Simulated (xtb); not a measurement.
Run report: C₄H₅O, energy and gradient calculation

C₄H₅O, multiplicity 2, SMILES C=[C]C(C)=O, computed with GFN1-xTB (xtb 6.7.1).

The geometry comes from this level: GFN2-xTB.

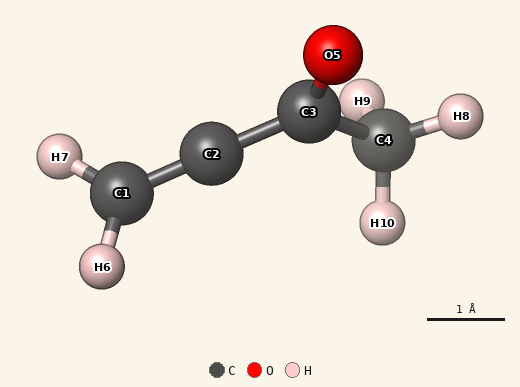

*The structure (ball-and-stick view, seen at a tilt; atoms are numbered from 1 in the order of the input).*

## The input (struc.tmol)
```
$coord
     -1.269933750271      2.827559405755     -2.349402004441  c
      0.073812702428      1.340496123765     -0.989403907070  c
      1.562331073534     -0.212216243795      0.522376992630  c
      0.145093171849     -2.374233005719      1.770238741766  c
      3.845441485523      0.126422677737      0.817023089982  o
     -2.183654126050      4.503311841289     -1.602884596169  h
     -1.588843931063      2.510482259304     -4.348448785376  h
      1.360092583677     -3.255393400370      3.171281690563  h
     -0.366285614736     -3.770759509078      0.347860785021  h
     -1.578034697630     -1.695670148888      2.661357993094  h
$end
```

## File .CHRG
```
0
```

## File .UHF
```
1
```

Run on 1 thread of Intel Xeon (Granite Rapids), 96 GiB of memory available, shared host.

Launched with:
```bash
xtb struc.tmol --grad --gfn 1 | tee out.txt
```

## The program's output
```
* xtb version 6.7.1
   ID    Z sym.   atoms
    1    6 c      1-4
    2    8 o      5
    3    1 h      6-10

           -------------------------------------------------
          |                Calculation Setup                |
           -------------------------------------------------

          program call               : xtb struc.tmol --grad --gfn 1
          coordinate file            : struc.tmol
          omp threads                :                     1

           -------------------------------------------------
          |                 G F N 1 - x T B                 |
           -------------------------------------------------

      * Hamiltonian:
        H0-scaling (s, p, d)           1.850000    2.250000    2.000000
        zeta-weighting                 0.000000
      * Dispersion:
        s8                             2.400000
        a1                             0.630000
        a2                             5.000000
        s9                             0.000000
      * Repulsion:
        kExp                           1.500000
        rExp                           1.000000
      * Coulomb:
        alpha                          2.000000
        third order                    atomic
        anisotropic                    false
      * Halogen bond correction:
        rad-scale                      1.300000
        damping                        0.440000

          ...................................................
          :                      SETUP                      :
          :.................................................:
          :  # basis functions                  30          :
          :  # atomic orbitals                  30          :
          :  # shells                           20          :
          :  # electrons                        27          :
          :  # halogen bonds                     0          :
          :  max. iterations                   250          :
          :  Hamiltonian                  GFN1-xTB          :
          :  restarted?                      false          :
          :  GBSA solvation                  false          :
          :  PC potential                    false          :
          :  electronic temp.          300.0000000     K    :
          :  accuracy                    1.0000000          :
          :  -> integral cutoff          0.2500000E+02      :
          :  -> integral neglect         0.1000000E-07      :
          :  -> SCF convergence          0.1000000E-05 Eh   :
          :  -> wf. convergence          0.2000000E-04 e    :
          :  Broyden damping             0.4000000          :
          :  net charge                          0          :
          :  unpaired electrons                  1          :
          ...................................................

 iter      E             dE          RMSdq      gap      omega  full diag
   1    -15.8698757 -0.158699E+02  0.869E+00    3.87       0.0  T
   2    -15.9449200 -0.750443E-01  0.525E+00    3.79       1.0  T
   3    -15.9393770  0.554302E-02  0.205E+00    3.63       1.0  T
   4    -15.9531272 -0.137502E-01  0.142E-01    3.70       1.0  T
   5    -15.9532182 -0.910177E-04  0.566E-02    3.70       1.0  T
   6    -15.9532277 -0.954789E-05  0.874E-03    3.70       3.6  T
   7    -15.9532279 -0.200808E-06  0.204E-03    3.70      15.5  T
   8    -15.9532280 -0.447130E-07  0.389E-04    3.70      81.3  T
   9    -15.9532280 -0.532825E-09  0.751E-05    3.70     420.8  T
  10    -15.9532280  0.105160E-11  0.340E-05    3.70     930.3  T

   *** convergence criteria satisfied after 10 iterations ***

         #    Occupation            Energy/Eh            Energy/eV
      -------------------------------------------------------------
         1        2.0000           -0.7711457             -20.9839
       ...           ...                  ...                  ...
         8        2.0000           -0.5635795             -15.3358
         9        2.0000           -0.5569148             -15.1544
        10        2.0000           -0.5244511             -14.2710
        11        2.0000           -0.5214490             -14.1893
        12        2.0000           -0.4808007             -13.0833
        13        2.0000           -0.4431080             -12.0576
        14        1.0000           -0.3990755             -10.8594 (HOMO)
        15                         -0.2629746              -7.1559 (LUMO)
        16                         -0.2271251              -6.1804
        17                         -0.1481430              -4.0312
        18                         -0.1392262              -3.7885
        19                         -0.0962583              -2.6193
       ...                                ...                  ...
        30                          0.8969882              24.4083
      -------------------------------------------------------------
                  HL-Gap            0.1361010 Eh            3.7035 eV
             Fermi-level           -0.3760584 Eh          -10.2331 eV

 SCC (total)                   0 d,  0 h,  0 min,  0.007 sec
 SCC setup                      ...        0 min,  0.000 sec (  1.084%)
 Dispersion                     ...        0 min,  0.000 sec (  0.837%)
 classical contributions        ...        0 min,  0.000 sec (  0.220%)
 integral evaluation            ...        0 min,  0.002 sec ( 23.724%)
 iterations                     ...        0 min,  0.002 sec ( 26.633%)
 molecular gradient             ...        0 min,  0.003 sec ( 45.445%)
 printout                       ...        0 min,  0.000 sec (  1.902%)

         :::::::::::::::::::::::::::::::::::::::::::::::::::::
         ::                     SUMMARY                     ::
         :::::::::::::::::::::::::::::::::::::::::::::::::::::
         :: total energy             -15.728020176331 Eh    ::
         :: gradient norm              0.016432529995 Eh/a0 ::
         :: HOMO-LUMO gap              3.703495807938 eV    ::
         ::.................................................::
         :: SCC energy               -15.953227994271 Eh    ::
         :: -> electrostatic           0.055201088944 Eh    ::
         :: repulsion energy           0.228042845067 Eh    ::
         :: dispersion energy         -0.002835027127 Eh    ::
         :: halogen bond corr.         0.000000000000 Eh    ::
         :: add. restraining           0.000000000000 Eh    ::
         :: total charge               0.000000000000 e     ::
         :::::::::::::::::::::::::::::::::::::::::::::::::::::

           -------------------------------------------------
          |                Property Printout                |
           -------------------------------------------------

    * Orbital Energies and Occupations

         #    Occupation            Energy/Eh            Energy/eV
      -------------------------------------------------------------
         1        2.0000           -0.7711457             -20.9839
         2        2.0000           -0.6795146             -18.4905
         3        2.0000           -0.6718537             -18.2821
         4        2.0000           -0.6479668             -17.6321
         5        2.0000           -0.5970141             -16.2456
         6        2.0000           -0.5852933             -15.9266
         7        2.0000           -0.5766196             -15.6906
         8        2.0000           -0.5635795             -15.3358
         9        2.0000           -0.5569148             -15.1544
        10        2.0000           -0.5244511             -14.2710
        11        2.0000           -0.5214490             -14.1893
        12        2.0000           -0.4808007             -13.0833
        13        2.0000           -0.4431080             -12.0576
        14        1.0000           -0.3990755             -10.8594 (HOMO)
        15                         -0.2629746              -7.1559 (LUMO)
        16                         -0.2271251              -6.1804
        17                         -0.1481430              -4.0312
        18                         -0.1392262              -3.7885
        19                         -0.0962583              -2.6193
        20                         -0.0803057              -2.1852
        21                         -0.0697529              -1.8981
        22                          0.0900854               2.4513
        23                          0.1880659               5.1175
        24                          0.2564636               6.9787
        25                          0.2666144               7.2549
       ...                                ...                  ...
        30                          0.8969882              24.4083
      -------------------------------------------------------------
                  HL-Gap            0.1361010 Eh            3.7035 eV
             Fermi-level           -0.3760584 Eh          -10.2331 eV

  Mulliken/CM5 charges         n(s)   n(p)   n(d)
     1c    -0.06220 -0.15912   1.035  3.027  0.000
     2c     0.01057  0.00290   1.159  2.830  0.000
     3c     0.37204  0.39587   1.018  2.610  0.000
     4c    -0.12461 -0.26696   1.021  3.104  0.000
     5o    -0.50893 -0.55306   1.740  4.769  0.000
     6h     0.07779  0.13057   0.922  0.000  0.000
     7h     0.07727  0.13012   0.923  0.000  0.000
     8h     0.06438  0.11963   0.936  0.000  0.000
     9h     0.05134  0.10446   0.949  0.000  0.000
    10h     0.04236  0.09559   0.958  0.000  0.000

Wiberg/Mayer (AO) data.
largest (>0.10) Wiberg bond orders for each atom

 ---------------------------------------------------------------------------
     #   Z sym  total        # sym  WBO       # sym  WBO       # sym  WBO
 ---------------------------------------------------------------------------
     1   6 c    3.994 --     2 c    2.091     7 h    0.915     6 h    0.914
     2   6 c    3.639 --     1 c    2.091     3 c    1.268     5 o    0.154
     3   6 c    3.916 --     5 o    1.627     2 c    1.268     4 c    0.967
     4   6 c    3.995 --     8 h    0.981    10 h    0.976     9 h    0.967
                             3 c    0.967
     5   8 o    1.930 --     3 c    1.627     2 c    0.154
     6   1 h    0.998 --     1 c    0.914
     7   1 h    0.999 --     1 c    0.915
     8   1 h    1.004 --     4 c    0.981
     9   1 h    1.003 --     4 c    0.967
    10   1 h    1.005 --     4 c    0.976
 ---------------------------------------------------------------------------

Topologies differ in total number of bonds
Writing topology from bond orders to xtbtopo.mol

 dipole moment from electron density (au)
     X       Y       Z
  -1.9246   0.0683  -0.5204  total (Debye):    5.070

           -------------------------------------------------
          | TOTAL ENERGY              -15.728020176331 Eh   |
          | GRADIENT NORM               0.016432529995 Eh/α |
          | HOMO-LUMO GAP               3.703495807938 eV   |
           -------------------------------------------------

------------------------------------------------------------------------
------------------------------------------------------------------------
 total:
 *  cpu-time:     0 d,  0 h,  0 min,  0.013 sec
 * ratio c/w:     0.999 speedup
 SCF:
 *  cpu-time:     0 d,  0 h,  0 min,  0.007 sec
 * ratio c/w:     1.000 speedup
```

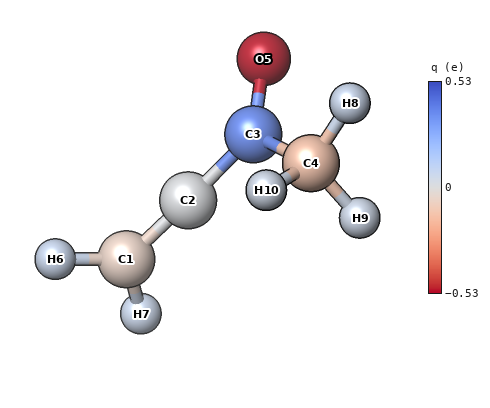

*Mulliken charges, as the colour of each atom (ball-and-stick view, seen at a tilt; atoms are numbered from 1 in the order of the input).*

By element: C −0.12 to +0.37, O −0.51 and H +0.04 to +0.08 e.

## Key numbers

```csv
quantity,value
outcome,converged
electrons treated,27
total energy,−15.728020 hartree
dispersion energy,−0.002835 hartree
basis functions,30
largest force,0.655 eV/Å
dipole moment,5.07 D
peak memory,0.07 GiB
```
